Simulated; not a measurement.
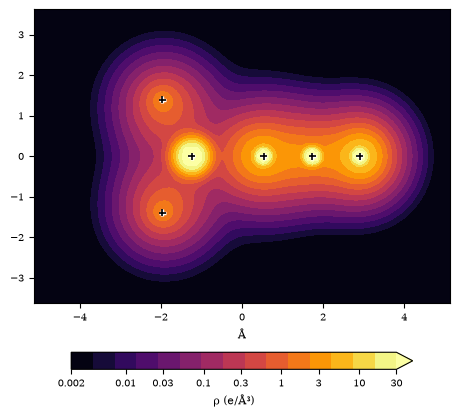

The electron density on a plane through atoms (crosses mark nuclei in the plane).

Method: RKS PBE0-D4/def2-TZVP.

Candidates:
A. B2Cl4
B. Cu4H4S4
C. CH2AlNO

Which system is this?

Candidate C: CH2AlNO on the molecular plane, which holds Al, H, N, C and O. C–O (1.17 Å): the density is about 3.7 e/Å³ at the midpoint. C–N (1.20 Å): the density is about 3.2 e/Å³ at the midpoint.

Cost: 3 timed runs behind this (PBE0-D4/def2-TZVP single point) took 1.2 to 9 s of wall time each, on 2 threads of AMD EPYC 7R13, plus one NVIDIA H100 GPU for one of the runs. Shared hosts and GPUs; development build.
